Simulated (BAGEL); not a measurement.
# Cl2 (chlorine): B3LYP/aug-cc-pVTZ (density fitting with qzvpp-jkfit)

What is the energy change on altering one bond length of Cl2 (chlorine) at B3LYP/aug-cc-pVTZ (density fitting with qzvpp-jkfit)? 

The calculation is run with BAGEL 1.2.2.

4 further runs of the same task are left out: 1 that didn't finish, 3 set aside as unsound or not needed. Runs told in other sessions of the task aren't counted.

### Step 1. Starting point

Cl2 has 2 atoms, charge 0, and is taken as a singlet. SMILES: `ClCl`. Geometry: relaxed at GFN2-xTB.

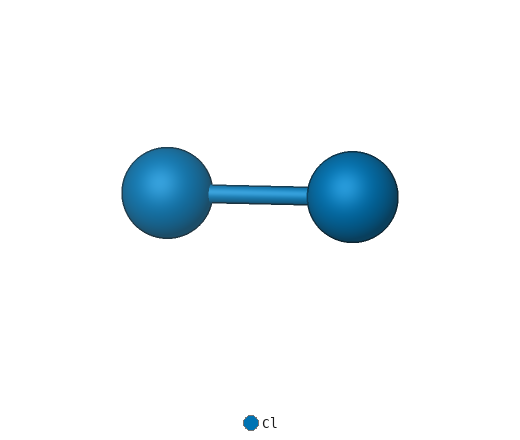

Viewed from a chosen angle; chlorine blue.

### Step 2. The energy at B3LYP/aug-cc-pVTZ (density fitting with qzvpp-jkfit)

input.json reads:

```json
{ "bagel" : [

{
  "title" : "molecule",
  "basis" : "aug-cc-pvtz.json",
  "df_basis" : "qzvpp-jkfit",
  "angstrom" : true,
  "geometry" : [
    { "atom" : "Cl", "xyz" : [       0.859850,      -0.286310,       0.440860 ] },
    { "atom" : "Cl", "xyz" : [      -0.859850,       0.286310,      -0.440860 ] }
  ]
},

{
  "title" : "ks",
  "xc_func" : "b3lyp"
},

{
  "title" : "print",
  "file" : "orbitals.molden",
  "orbitals" : true
}

]}
```

The basis set aug-cc-pVTZ is read from a file made from the Basis Set Exchange's data (not shown).

The run is started by

```bash
$ BAGEL_NUM_THREADS=1 BAGEL input.json > input.out
```

What it wrote:

```text
* using 1 threads per process

  ===============================================================
  ===============================================================

  *** Geometry ***

  { "atom" : "Cl", "xyz" : [      1.624881,     -0.541047,      0.833105 ] },
  { "atom" : "Cl", "xyz" : [     -1.624881,      0.541047,     -0.833105 ] },

  Number of auxiliary basis functions:      256

  Since a DF basis is specified, we compute 2- and 3-index integrals:
    o Being stored without compression. Storage requirement is 0.020 GB

  Number of basis functions:      100
  Number of electrons      :       34

    * METHOD: MOLECULE                             0.08

  *** Kohn-Sham DFT ***

    * Removing 1746 points whose weight is below 1.00e-10
    * Grid points: 28066

  === Nuclear Repulsion ===
    75.8738341152

       - DIIS with orbital gradients will be used.

  === KS iteration (b3lyp / aug-cc-pvtz.json) ===
      0       -891.83870122          0.10319544           0.09
      1       -901.95819284          0.13538093           0.08
      2       -913.82343603          0.10659126           0.07
      3       -920.01867898          0.02948087           0.07
      4       -920.40058477          0.00889346           0.07
      5       -920.43619980          0.00126839           0.07
      6       -920.43670722          0.00020642           0.07
      7       -920.43671826          0.00001297           0.07
      8       -920.43671831          0.00000022           0.07
      9       -920.43671831          0.00000003           0.07
     10       -920.43671831          0.00000001           0.07
    * SCF iteration converged.

    * Permanent dipole moment:
           (   -0.000000,     0.000000,    -0.000000) a.u.

    * METHOD: KS                                   0.92

    * METHOD: PRINT                                0.02

  ===============================================================
```

Run time: 1.3 s. Hardware: 1 thread of Arm Neoverse V2, shared host; peak memory 0.16 GiB.

### Step 3. The distorted shape, same level

dft.json reads:

```json
{ "bagel": [

{
  "title": "molecule",
  "basis": "aug-cc-pvtz.json",
  "df_basis": "qzvpp-jkfit",
  "angstrom": "true",
  "geometry": [
    { "atom": "Cl", "xyz": [    1.117844,   -0.372216,    0.573138 ] },
    { "atom": "Cl", "xyz": [   -0.859850,    0.286310,   -0.440860 ] }
  ]
},
{
  "title": "ks",
  "xc_func": "b3lyp"
},
{
  "title": "print",
  "file": "orbitals.molden",
  "orbitals": "true"
}

]}
```

The basis set aug-cc-pVTZ is read from a file made from the Basis Set Exchange's data (not shown).

The run is started by

```bash
$ BAGEL_NUM_THREADS=1 BAGEL dft.json > dft.out
```

What it wrote:

```text
* using 1 threads per process

  ===============================================================
  ===============================================================

  *** Geometry ***

  { "atom" : "Cl", "xyz" : [      2.112419,     -0.703386,      1.083074 ] },
  { "atom" : "Cl", "xyz" : [     -1.624881,      0.541047,     -0.833105 ] },

  Number of auxiliary basis functions:      256

  Since a DF basis is specified, we compute 2- and 3-index integrals:
    o Being stored without compression. Storage requirement is 0.020 GB

  Number of basis functions:      100
  Number of electrons      :       34

    * METHOD: MOLECULE                             0.08

  *** Kohn-Sham DFT ***

    * Removing 1566 points whose weight is below 1.00e-10
    * Grid points: 28246

  === Nuclear Repulsion ===
    65.9759458270

       - DIIS with orbital gradients will be used.

  === KS iteration (b3lyp / aug-cc-pvtz.json) ===
      0       -892.71517600          0.09269464           0.11
      1       -903.47797095          0.12805294           0.08
      2       -914.97205550          0.08778855           0.08
      3       -920.10948787          0.02790756           0.08
      4       -920.37532562          0.00966011           0.08
      5       -920.41665135          0.00138319           0.08
      6       -920.41732286          0.00024031           0.08
      7       -920.41734107          0.00000900           0.08
      8       -920.41734109          0.00000033           0.08
      9       -920.41734109          0.00000007           0.09
     10       -920.41734109          0.00000001           0.13
     11       -920.41734109          0.00000000           0.08
    * SCF iteration converged.

    * Permanent dipole moment:
           (    0.000000,    -0.000000,     0.000000) a.u.

    * METHOD: KS                                   1.15

    * METHOD: PRINT                                0.02

  ===============================================================
```

Run time: 1.5 s. Hardware: 1 thread of Arm Neoverse V2, shared host; peak memory 0.17 GiB.

### Step 4. What came out

Level: B3LYP/aug-cc-pVTZ (density fitting with qzvpp-jkfit).

| quantity | value |
| --- | --- |
| first shape: total energy | -920.43672 Eh |
| first shape: dipole moment | 0.00 D |
| first shape: HOMO energy | -8.53 eV |
| first shape: LUMO energy | -3.65 eV |
| first shape: HOMO–LUMO gap | 4.88 eV |
| distorted shape: total energy | -920.41734 Eh |
| distorted shape: dipole moment | 0.00 D |
| distorted shape: HOMO energy | -9.07 eV |
| distorted shape: LUMO energy | -5.68 eV |
| distorted shape: HOMO–LUMO gap | 3.39 eV |
| energy change with the Cl1–Cl2 bond stretched from 2.016 to 2.318 Å | 0.527 eV |

With the Cl1–Cl2 bond stretched from 2.016 to 2.318 Å the energy rises by 0.53 eV (12.2 kcal/mol). The first shape isn't relaxed at this level, so the change isn't measured from a minimum.
